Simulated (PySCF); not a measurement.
# Pt⁺: excitation energies in def2-QZVPPD with ECP60, part 3 of 3

Wanted: the excitation energy of platinum, up a ladder of methods.

PySCF 2.14.0; def2-QZVPPD with ECP60, a scalar-relativistic core potential. The scripts are equivalent inputs of a driver's runs. Earlier steps stand in the parts before.

**6. Pt⁺ [Xe] 4f14 5d8 6p1**

UHF:

Contents of input.py:

```python
from pyscf import gto, scf, dft, mp, cc
import basis_set_exchange as bse
txt = bse.get_basis("def2-QZVPPD", elements=["Pt"], fmt="nwchem", header=False)
cut = txt.index("\nECP")
mol = gto.M(atom="Pt 0 0 0", charge=1, spin=3, symmetry="D2h",
            basis=gto.basis.parse(txt[:cut]),
            ecp={"Pt": gto.basis.parse_ecp(txt[cut:])})
mf = scf.UHF(mol)
mf.irrep_nelec = {'Ag': (3, 1), 'B1g': (1, 1), 'B2g': (1, 1), 'B3g': (1, 1), 'B1u': (1, 1), 'B2u': (2, 1), 'B3u': (1, 1)}
mf.kernel()
```

The log of the run:

```text
damping factor = 0
level_shift factor = 0
DIIS = <class 'pyscf.scf.diis.CDIIS'>
diis_start_cycle = 1
diis_space = 10
diis_damp = 0
SCF conv_tol = 1e-09
SCF conv_tol_grad = None
number electrons alpha = 10  beta = 7
cycle= 1 E= -117.877116933138  delta_E= -0.00818  |g|= 0.0341  |ddm|= 0.0436
cycle= 2 E= -117.87747115611  delta_E= -0.000354  |g|= 0.00783  |ddm|= 0.0126
cycle= 3 E= -117.877529723295  delta_E= -5.86e-05  |g|= 0.0026  |ddm|= 0.00869
cycle= 4 E= -117.877549134104  delta_E= -1.94e-05  |g|= 0.00163  |ddm|= 0.00622
cycle= 5 E= -117.877560817268  delta_E= -1.17e-05  |g|= 0.000561  |ddm|= 0.00759
cycle= 6 E= -117.877562002935  delta_E= -1.19e-06  |g|= 7.39e-05  |ddm|= 0.00313
cycle= 7 E= -117.87756201171  delta_E= -8.77e-09  |g|= 1.43e-05  |ddm|= 0.000185
cycle= 8 E= -117.877562012057  delta_E= -3.47e-10  |g|= 2.13e-06  |ddm|= 4.23e-05
converged SCF energy = -117.877562012057  <S^2> = 3.7532885  2S+1 = 4.0016439
```

CPU time 1.4 s on a shared host, the integrals not counted.

The occupied shells:

```tsv
shell	electrons	mean orbital energy (eV)	spread (eV)	rms radius (bohr)
5s α	1	-135.64	0	1.03
5s β	1	-132.48	0	1.03
5p α	3	-84.306	0.112	1.19
5p β	3	-79.990	0.310	1.19
5d α	5	-25.070	1.336	1.69
5d β	3	-23.265	0.359	1.69
6p α	1	-10.383	0	3.94
```

⟨S²⟩ = 3.753, ⟨L²⟩ = 14.06.

⟨L²⟩ = 14.06 against 20 for a pure G term, so this real determinant mixes terms. Energies and moments cover only the electrons outside the core potential. Spin-orbit coupling, absent here, splits the open shell strongly.

LDA:

Changes to input.py:

```diff
@@ -7,3 +7,3 @@
             ecp={"Pt": gto.basis.parse_ecp(txt[cut:])})
-mf = scf.UHF(mol)
+mf = dft.UKS(mol, xc="LDA,VWN")
 mf.irrep_nelec = {'Ag': (3, 1), 'B1g': (1, 1), 'B2g': (1, 1), 'B3g': (1, 1), 'B1u': (1, 1), 'B2u': (2, 1), 'B3u': (1, 1)}
```

The log of the run:

```text
damping factor = 0
level_shift factor = 0
DIIS = <class 'pyscf.scf.diis.CDIIS'>
diis_start_cycle = 1
diis_space = 10
diis_damp = 0
SCF conv_tol = 1e-09
SCF conv_tol_grad = None
number electrons alpha = 10  beta = 7
XC functionals = LDA,VWN
    P. A. M. Dirac.,  Math. Proc. Cambridge Philos. Soc. 26, 376 (1930)
    F. Bloch.,  Z. Phys. 57, 545 (1929)
    S. H. Vosko, L. Wilk, and M. Nusair.,  Can. J. Phys. 58, 1200 (1980)
cycle= 1 E= -118.423446816795  delta_E= -0.0124  |g|= 0.0828  |ddm|= 0.312
cycle= 2 E= -118.42351732118  delta_E= -7.05e-05  |g|= 0.0825  |ddm|=  0.1
cycle= 3 E= -118.425678465962  delta_E= -0.00216  |g|= 0.00104  |ddm|= 0.0474
cycle= 4 E= -118.425678843672  delta_E= -3.78e-07  |g|= 0.000125  |ddm|= 0.00117
cycle= 5 E= -118.425678848528  delta_E= -4.86e-09  |g|= 2.62e-05  |ddm|= 0.000139
cycle= 6 E= -118.425678848809  delta_E= -2.8e-10  |g|= 1.63e-06  |ddm|= 2.52e-05
converged SCF energy = -118.425678848809  <S^2> = 3.7502178  2S+1 = 4.0001089
```

It used 1 s of CPU time after the integrals (shared host).

PBE:

Changes to input.py:

```diff
@@ -7,3 +7,3 @@
             ecp={"Pt": gto.basis.parse_ecp(txt[cut:])})
-mf = dft.UKS(mol, xc="LDA,VWN")
+mf = dft.UKS(mol, xc="PBE")
 mf.irrep_nelec = {'Ag': (3, 1), 'B1g': (1, 1), 'B2g': (1, 1), 'B3g': (1, 1), 'B1u': (1, 1), 'B2u': (2, 1), 'B3u': (1, 1)}
```

The log of the run:

```text
damping factor = 0
level_shift factor = 0
DIIS = <class 'pyscf.scf.diis.CDIIS'>
diis_start_cycle = 1
diis_space = 10
diis_damp = 0
SCF conv_tol = 1e-09
SCF conv_tol_grad = None
number electrons alpha = 10  beta = 7
XC functionals = PBE
    J. P. Perdew, K. Burke, and M. Ernzerhof.,  Phys. Rev. Lett. 77, 3865 (1996)
    J. P. Perdew, K. Burke, and M. Ernzerhof.,  Phys. Rev. Lett. 78, 1396 (1997)
    J. P. Perdew, K. Burke, and M. Ernzerhof.,  Phys. Rev. Lett. 77, 3865 (1996)
    J. P. Perdew, K. Burke, and M. Ernzerhof.,  Phys. Rev. Lett. 78, 1396 (1997)
cycle= 1 E= -118.680020247877  delta_E= -0.0116  |g|= 0.0307  |ddm|= 0.293
cycle= 2 E= -118.680072404523  delta_E= -5.22e-05  |g|= 0.0302  |ddm|= 0.0472
cycle= 3 E= -118.680369553134  delta_E= -0.000297  |g|= 0.00104  |ddm|= 0.0177
cycle= 4 E= -118.680369830937  delta_E= -2.78e-07  |g|= 0.000174  |ddm|= 0.000871
cycle= 5 E= -118.680369840675  delta_E= -9.74e-09  |g|= 3.47e-05  |ddm|= 0.000209
cycle= 6 E= -118.680369841172  delta_E= -4.97e-10  |g|= 2.36e-06  |ddm|= 3.31e-05
converged SCF energy = -118.680369841172  <S^2> = 3.7505587  2S+1 = 4.0002793
```

It used 1.4 s of CPU time after the integrals (shared host).

PBE0:

Changes to input.py:

```diff
@@ -7,3 +7,3 @@
             ecp={"Pt": gto.basis.parse_ecp(txt[cut:])})
-mf = dft.UKS(mol, xc="PBE")
+mf = dft.UKS(mol, xc="PBE0")
 mf.irrep_nelec = {'Ag': (3, 1), 'B1g': (1, 1), 'B2g': (1, 1), 'B3g': (1, 1), 'B1u': (1, 1), 'B2u': (2, 1), 'B3u': (1, 1)}
```

The log of the run:

```text
damping factor = 0
level_shift factor = 0
DIIS = <class 'pyscf.scf.diis.CDIIS'>
diis_start_cycle = 1
diis_space = 10
diis_damp = 0
SCF conv_tol = 1e-09
SCF conv_tol_grad = None
number electrons alpha = 10  beta = 7
XC functionals = PBE0
    C. Adamo and V. Barone.,  J. Chem. Phys. 110, 6158 (1999)
    M. Ernzerhof and G. E. Scuseria.,  J. Chem. Phys. 110, 5029 (1999)
cycle= 1 E= -118.645807914587  delta_E= -0.00781  |g|= 0.0171  |ddm|= 0.207
cycle= 2 E= -118.645934306587  delta_E= -0.000126  |g|= 0.00865  |ddm|= 0.039
cycle= 3 E= -118.645958313902  delta_E= -2.4e-05  |g|= 0.00228  |ddm|= 0.00548
cycle= 4 E= -118.645960255783  delta_E= -1.94e-06  |g|= 0.000166  |ddm|= 0.00345
cycle= 5 E= -118.645960283579  delta_E= -2.78e-08  |g|= 3.78e-05  |ddm|= 0.000485
cycle= 6 E= -118.645960285915  delta_E= -2.34e-09  |g|= 8.03e-06  |ddm|= 0.000123
cycle= 7 E= -118.645960286115  delta_E= -2e-10  |g|= 1.16e-06  |ddm|= 3.89e-05
converged SCF energy = -118.645960286115  <S^2> = 3.7509689  2S+1 = 4.0004844
```

It used 2.2 s of CPU time after the integrals (shared host).

r2SCAN:

Changes to input.py:

```diff
@@ -7,3 +7,3 @@
             ecp={"Pt": gto.basis.parse_ecp(txt[cut:])})
-mf = dft.UKS(mol, xc="PBE0")
+mf = dft.UKS(mol, xc="R2SCAN")
 mf.irrep_nelec = {'Ag': (3, 1), 'B1g': (1, 1), 'B2g': (1, 1), 'B3g': (1, 1), 'B1u': (1, 1), 'B2u': (2, 1), 'B3u': (1, 1)}
```

The log of the run:

```text
damping factor = 0
level_shift factor = 0
DIIS = <class 'pyscf.scf.diis.CDIIS'>
diis_start_cycle = 1
diis_space = 10
diis_damp = 0
SCF conv_tol = 1e-09
SCF conv_tol_grad = None
number electrons alpha = 10  beta = 7
XC functionals = R2SCAN
    J. W. Furness, A. D. Kaplan, J. Ning, J. P. Perdew, and J. Sun.,  J. Phys. Chem. Lett. 11, 8208-8215 (2020)
    J. W. Furness, A. D. Kaplan, J. Ning, J. P. Perdew, and J. Sun.,  J. Phys. Chem. Lett. 11, 9248-9248 (2020)
    J. W. Furness, A. D. Kaplan, J. Ning, J. P. Perdew, and J. Sun.,  J. Phys. Chem. Lett. 11, 8208-8215 (2020)
    J. W. Furness, A. D. Kaplan, J. Ning, J. P. Perdew, and J. Sun.,  J. Phys. Chem. Lett. 11, 9248-9248 (2020)
cycle= 1 E= -118.696570631263  delta_E= -0.0095  |g|= 0.013  |ddm|= 0.243
cycle= 2 E= -118.696695920966  delta_E= -0.000125  |g|= 0.0045  |ddm|= 0.0381
cycle= 3 E= -118.696703436621  delta_E= -7.52e-06  |g|= 0.00242  |ddm|= 0.00538
cycle= 4 E= -118.696705531295  delta_E= -2.09e-06  |g|= 0.000451  |ddm|= 0.0031
cycle= 5 E= -118.696705640178  delta_E= -1.09e-07  |g|= 7.69e-05  |ddm|= 0.000755
cycle= 6 E= -118.696705644077  delta_E= -3.9e-09  |g|= 9.22e-06  |ddm|= 0.000192
cycle= 7 E= -118.696705644125  delta_E= -4.86e-11  |g|= 1.12e-06  |ddm|= 1.64e-05
converged SCF energy = -118.696705644125  <S^2> = 3.7514484  2S+1 = 4.0007241
```

CPU time 4.3 s on a shared host, the integrals not counted.

PBEsol:

Changes to input.py:

```diff
@@ -7,3 +7,3 @@
             ecp={"Pt": gto.basis.parse_ecp(txt[cut:])})
-mf = dft.UKS(mol, xc="R2SCAN")
+mf = dft.UKS(mol, xc="PBEsol")
 mf.irrep_nelec = {'Ag': (3, 1), 'B1g': (1, 1), 'B2g': (1, 1), 'B3g': (1, 1), 'B1u': (1, 1), 'B2u': (2, 1), 'B3u': (1, 1)}
```

The log of the run:

```text
damping factor = 0
level_shift factor = 0
DIIS = <class 'pyscf.scf.diis.CDIIS'>
diis_start_cycle = 1
diis_space = 10
diis_damp = 0
SCF conv_tol = 1e-09
SCF conv_tol_grad = None
number electrons alpha = 10  beta = 7
XC functionals = PBEsol
    J. P. Perdew, A. Ruzsinszky, G. I. Csonka, O. A. Vydrov, G. E. Scuseria, L. A. Constantin, X. Zhou, and K. Burke.,  Phys. Rev. Lett. 100, 136406 (2008)
    J. P. Perdew, A. Ruzsinszky, G. I. Csonka, O. A. Vydrov, G. E. Scuseria, L. A. Constantin, X. Zhou, and K. Burke.,  Phys. Rev. Lett. 100, 136406 (2008)
cycle= 1 E= -118.512543375741  delta_E= -0.0119  |g|= 0.053  |ddm|=  0.3
cycle= 2 E= -118.512628577298  delta_E= -8.52e-05  |g|= 0.0516  |ddm|= 0.07
cycle= 3 E= -118.513478211407  delta_E= -0.00085  |g|= 0.00097  |ddm|= 0.0299
cycle= 4 E= -118.513478470793  delta_E= -2.59e-07  |g|= 0.000185  |ddm|= 0.000867
cycle= 5 E= -118.513478481357  delta_E= -1.06e-08  |g|= 2.85e-05  |ddm|= 0.0002
cycle= 6 E= -118.513478481701  delta_E= -3.44e-10  |g|= 2.57e-06  |ddm|= 2.71e-05
converged SCF energy = -118.513478481701  <S^2> = 3.7504753  2S+1 = 4.0002377
```

It used 1.4 s of CPU time after the integrals (shared host).

TPSSh:

Changes to input.py:

```diff
@@ -7,3 +7,3 @@
             ecp={"Pt": gto.basis.parse_ecp(txt[cut:])})
-mf = dft.UKS(mol, xc="PBEsol")
+mf = dft.UKS(mol, xc="TPSSH")
 mf.irrep_nelec = {'Ag': (3, 1), 'B1g': (1, 1), 'B2g': (1, 1), 'B3g': (1, 1), 'B1u': (1, 1), 'B2u': (2, 1), 'B3u': (1, 1)}
```

The log of the run:

```text
damping factor = 0
level_shift factor = 0
DIIS = <class 'pyscf.scf.diis.CDIIS'>
diis_start_cycle = 1
diis_space = 10
diis_damp = 0
SCF conv_tol = 1e-09
SCF conv_tol_grad = None
number electrons alpha = 10  beta = 7
XC functionals = TPSSH
    V. N. Staroverov, G. E. Scuseria, J. Tao, and J. P. Perdew.,  J. Chem. Phys. 119, 12129 (2003)
cycle= 1 E= -118.620771954584  delta_E= -0.00928  |g|= 0.0213  |ddm|= 0.232
cycle= 2 E= -118.62088373708  delta_E= -0.000112  |g|= 0.0153  |ddm|= 0.0421
cycle= 3 E= -118.620957699694  delta_E= -7.4e-05  |g|= 0.00195  |ddm|= 0.00889
cycle= 4 E= -118.620958877829  delta_E= -1.18e-06  |g|= 0.000215  |ddm|= 0.00222
cycle= 5 E= -118.620958892235  delta_E= -1.44e-08  |g|= 1.99e-05  |ddm|= 0.000273
cycle= 6 E= -118.620958892464  delta_E= -2.29e-10  |g|= 3.41e-06  |ddm|= 3.22e-05
converged SCF energy = -118.620958892464  <S^2> = 3.7510226  2S+1 = 4.0005113
```

It used 4.3 s of CPU time after the integrals (shared host).

PW91:

Changes to input.py:

```diff
@@ -7,3 +7,3 @@
             ecp={"Pt": gto.basis.parse_ecp(txt[cut:])})
-mf = dft.UKS(mol, xc="TPSSH")
+mf = dft.UKS(mol, xc="PW91,PW91")
 mf.irrep_nelec = {'Ag': (3, 1), 'B1g': (1, 1), 'B2g': (1, 1), 'B3g': (1, 1), 'B1u': (1, 1), 'B2u': (2, 1), 'B3u': (1, 1)}
```

The log of the run:

```text
damping factor = 0
level_shift factor = 0
DIIS = <class 'pyscf.scf.diis.CDIIS'>
diis_start_cycle = 1
diis_space = 10
diis_damp = 0
SCF conv_tol = 1e-09
SCF conv_tol_grad = None
number electrons alpha = 10  beta = 7
XC functionals = PW91,PW91
    J. P. Perdew. In P. Ziesche and H. Eschrig, editors, Proceedings of the 75. WE-Heraeus-Seminar and 21st Annual International Symposium on Electronic Structure of Solids, 11. Berlin, 1991. Akademie Verlag.
    J. P. Perdew, J. A. Chevary, S. H. Vosko, K. A. Jackson, M. R. Pederson, D. J. Singh, and C. Fiolhais.,  Phys. Rev. B 46, 6671 (1992)
    J. P. Perdew, J. A. Chevary, S. H. Vosko, K. A. Jackson, M. R. Pederson, D. J. Singh, and C. Fiolhais.,  Phys. Rev. B 48, 4978 (1993)
    J. P. Perdew. In P. Ziesche and H. Eschrig, editors, Proceedings of the 75. WE-Heraeus-Seminar and 21st Annual International Symposium on Electronic Structure of Solids, 11. Berlin, 1991. Akademie Verlag.
    J. P. Perdew, J. A. Chevary, S. H. Vosko, K. A. Jackson, M. R. Pederson, D. J. Singh, and C. Fiolhais.,  Phys. Rev. B 46, 6671 (1992)
    J. P. Perdew, J. A. Chevary, S. H. Vosko, K. A. Jackson, M. R. Pederson, D. J. Singh, and C. Fiolhais.,  Phys. Rev. B 48, 4978 (1993)
cycle= 1 E= -118.732601098027  delta_E= -0.0119  |g|= 0.0284  |ddm|=  0.3
cycle= 2 E= -118.732647314635  delta_E= -4.62e-05  |g|= 0.0281  |ddm|= 0.0435
cycle= 3 E= -118.732904207002  delta_E= -0.000257  |g|= 0.000996  |ddm|= 0.0165
cycle= 4 E= -118.732904465828  delta_E= -2.59e-07  |g|= 0.000175  |ddm|= 0.00091
cycle= 5 E= -118.732904475291  delta_E= -9.46e-09  |g|= 3.35e-05  |ddm|= 0.000194
cycle= 6 E= -118.732904475755  delta_E= -4.64e-10  |g|= 2.27e-06  |ddm|= 3.18e-05
converged SCF energy = -118.732904475755  <S^2> = 3.7505755  2S+1 = 4.0002877
```

CPU time 1.5 s on a shared host, the integrals not counted.

B3LYP:

Changes to input.py:

```diff
@@ -7,3 +7,3 @@
             ecp={"Pt": gto.basis.parse_ecp(txt[cut:])})
-mf = dft.UKS(mol, xc="PW91,PW91")
+mf = dft.UKS(mol, xc="B3LYP")
 mf.irrep_nelec = {'Ag': (3, 1), 'B1g': (1, 1), 'B2g': (1, 1), 'B3g': (1, 1), 'B1u': (1, 1), 'B2u': (2, 1), 'B3u': (1, 1)}
```

The log of the run:

```text
damping factor = 0
level_shift factor = 0
DIIS = <class 'pyscf.scf.diis.CDIIS'>
diis_start_cycle = 1
diis_space = 10
diis_damp = 0
SCF conv_tol = 1e-09
SCF conv_tol_grad = None
number electrons alpha = 10  beta = 7
XC functionals = B3LYP
    P. J. Stephens, F. J. Devlin, C. F. Chabalowski, and M. J. Frisch.,  J. Phys. Chem. 98, 11623 (1994)
cycle= 1 E= -118.693569648009  delta_E= -0.00926  |g|= 0.0205  |ddm|= 0.236
cycle= 2 E= -118.693684508223  delta_E= -0.000115  |g|= 0.015  |ddm|= 0.0429
cycle= 3 E= -118.693756226748  delta_E= -7.17e-05  |g|= 0.00136  |ddm|= 0.00834
cycle= 4 E= -118.693756976583  delta_E= -7.5e-07  |g|= 0.000186  |ddm|= 0.00244
cycle= 5 E= -118.693756994044  delta_E= -1.75e-08  |g|= 2.54e-05  |ddm|= 0.000391
cycle= 6 E= -118.693756994939  delta_E= -8.95e-10  |g|= 5.58e-06  |ddm|= 8e-05
converged SCF energy = -118.693756994939  <S^2> = 3.7507772  2S+1 = 4.0003886
```

CPU time 2 s on a shared host, the integrals not counted.

**7. Pt⁺ [Xe] 4f14 5d8 6p1, continued**

MP2 (valence):

input.py: that of step 6 with these lines changed.

```diff
@@ -7,4 +7,5 @@
             ecp={"Pt": gto.basis.parse_ecp(txt[cut:])})
-mf = dft.UKS(mol, xc="B3LYP")
+mf = scf.UHF(mol)
 mf.irrep_nelec = {'Ag': (3, 1), 'B1g': (1, 1), 'B2g': (1, 1), 'B3g': (1, 1), 'B1u': (1, 1), 'B2u': (2, 1), 'B3u': (1, 1)}
 mf.kernel()
+mp.UMP2(mf, frozen=4).kernel()
```

No log was kept for this step.

It used 0.42 s of CPU time after the integrals (shared host).

With 9 electrons correlated, the MP2 correlation energy is -0.23108 hartree (-0.08610 same spin, -0.14499 opposite spin); the SCS form gives -0.20268. Largest pairs of shells: 5d-5d -0.2034, 5d-6p -0.0276, 6p-6p 0.0000.

MP2 (valence and next inner shell):

Changes to input.py:

```diff
@@ -10,2 +10,2 @@
 mf.kernel()
-mp.UMP2(mf, frozen=4).kernel()
+mp.UMP2(mf, frozen=0).kernel()
```

The driver printed no log here.

CPU time 0.63 s on a shared host, the integrals not counted.

With 17 electrons correlated, the MP2 correlation energy is -0.50027 hartree (-0.15830 same spin, -0.34197 opposite spin); the SCS form gives -0.46313. Largest pairs of shells: 5d-5d -0.2034, 5p-5d -0.1599, 5p-5p -0.0517, 5d-6p -0.0276, 5s-5p -0.0247.

**8. How the shells move**

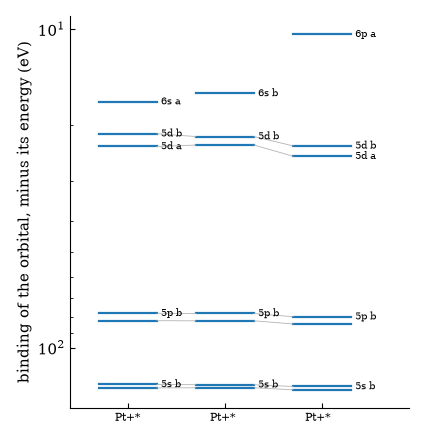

Hartree-Fock orbital energies of the states on a logarithmic scale (a, b: spin up and down; * marks an excited configuration).

**9. Differences of total energies**

Excitation energy: Pt⁺ [Xe] 4f14 5d9 (2D) → Pt⁺ [Xe] 4f14 5d8 6s1 (4F).

```tsv
method	value (eV)
UHF	0.298
LDA	0.807
PBE	0.730
PBE0	0.747
r2SCAN	0.463
PBEsol	0.721
TPSSh	0.614
PW91	0.726
B3LYP	0.770
MP2 (valence)	0.954
SCS-MP2 (valence)	1.122
MP2 (valence and next inner shell)	0.792
SCS-MP2 (valence and next inner shell)	0.896
```

Excitation energy: Pt⁺ [Xe] 4f14 5d9 (2D) → Pt⁺ [Xe] 4f14 5d8 6s1, s spin flipped.

```tsv
method	value (eV)
UHF	1.209
LDA	1.495
PBE	1.489
PBE0	1.530
r2SCAN	1.288
PBEsol	1.519
TPSSh	1.446
PW91	1.487
B3LYP	1.397
MP2 (valence)	1.712
SCS-MP2 (valence)	1.640
MP2 (valence and next inner shell)	1.579
SCS-MP2 (valence and next inner shell)	1.504
```

The upper determinant mixes two multiplicities, so it lies between the two terms.

Excitation energy: Pt⁺ [Xe] 4f14 5d9 (2D) → Pt⁺ [Xe] 4f14 5d8 6p1 (high-spin determinant).

```tsv
method	value (eV)
UHF	6.648
LDA	7.837
PBE	7.603
PBE0	7.560
r2SCAN	7.431
PBEsol	7.674
TPSSh	7.457
PW91	7.617
B3LYP	7.584
MP2 (valence)	7.767
SCS-MP2 (valence)	7.834
MP2 (valence and next inner shell)	7.765
SCS-MP2 (valence and next inner shell)	7.741
```

The determinant of Pt+ mixes LS terms, which raises its energy at the Hartree-Fock and MP2 levels.

The differences also use runs on Pt⁺ [Xe] 4f14 5d9 (2D), which are not shown here.

**10. What came out**

The summary covers parts 1 to 3.

| quantity | value |
| --- | --- |
| excitation energy, Pt⁺ → [Xe] 4f14 5d8 6s1 | UHF 0.298, MP2 (valence and next inner shell) 0.792 eV |
| excitation energy, Pt⁺ → [Xe] 4f14 5d8 6s1, s spin flipped | UHF 1.209, MP2 (valence and next inner shell) 1.579 eV |
| excitation energy, Pt⁺ → [Xe] 4f14 5d8 6p1 | UHF 6.648, MP2 (valence and next inner shell) 7.765 eV |

For the first difference the methods span 0.824 eV, from UHF (0.298) to SCS-MP2 (valence) (1.122). No reference value is at hand in this session. All values hold for this basis alone; no basis-set limit was taken.
